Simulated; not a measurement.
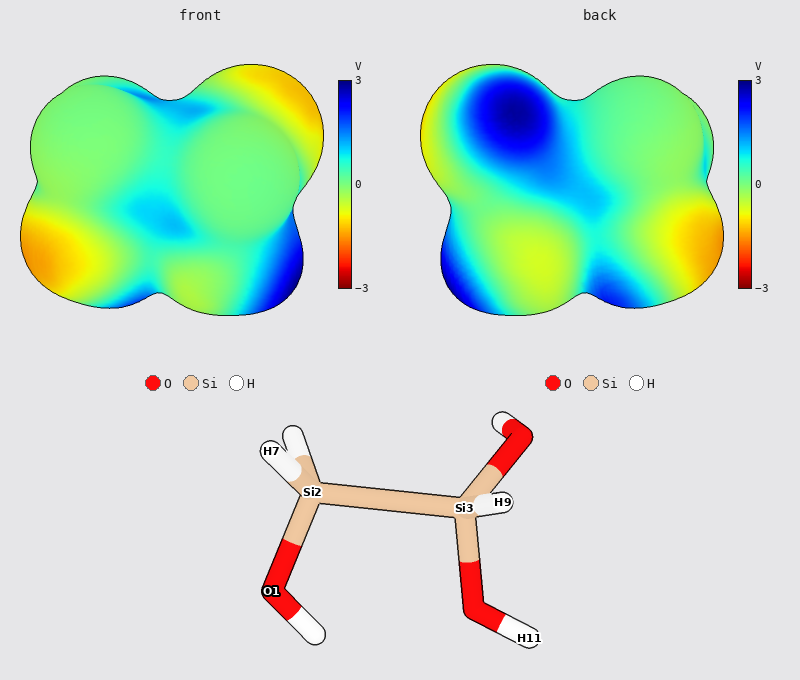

*H6O3Si2 (SMILES O[SiH2][SiH](O)O). The molecular electrostatic potential painted on the density surface at 0.002 e/bohr³, seen from the front and from behind; red is negative and blue positive. The bare structure is drawn below in the same view.*

Geometry: PBE0-D4/def2-TZVP.

Method: RKS PBE0-D4/def2-TZVPP.

```yaml
atoms:
  - { symbol: O, position_ang: [-0.6687, 1.9907, 0.9672] }
  - { symbol: Si, position_ang: [0.6193, 1.3460, 0.1560] }
  - { symbol: Si, position_ang: [0.2418, -0.9730, 0.0153] }
  - { symbol: O, position_ang: [0.5712, -1.6315, -1.4574] }
  - { symbol: O, position_ang: [-1.3722, -0.9878, 0.3949] }
  - { symbol: H, position_ang: [-1.4199, 1.3956, 1.0385] }
  - { symbol: H, position_ang: [1.8690, 1.7016, 0.8781] }
  - { symbol: H, position_ang: [0.7266, 1.9195, -1.2195] }
  - { symbol: H, position_ang: [0.9890, -1.8538, 0.9491] }
  - { symbol: H, position_ang: [0.3128, -1.1308, -2.2331] }
  - { symbol: H, position_ang: [-1.8036, -1.8336, 0.5316] }
```

> Describe the electrostatic potential map.

The most negative region (about −1.5 V, or −35 kcal/mol for a unit charge) lies over O1, the most positive (about +2.8 V, or +65 kcal/mol for a unit charge) over H10 and H11. O1 is a likely acceptor of a hydrogen bond.

The PBE0-D4/def2-TZVPP single point behind this (11 atoms in its input) took 3.3 s of wall time on 4 threads of Arm Neoverse V2. Launch command: `dft run in.yaml --threads 4 --pin off --events-out ev --progress --plain --max-ram 10444MiB`. The host was shared, so the time is rough. The program was a development build.
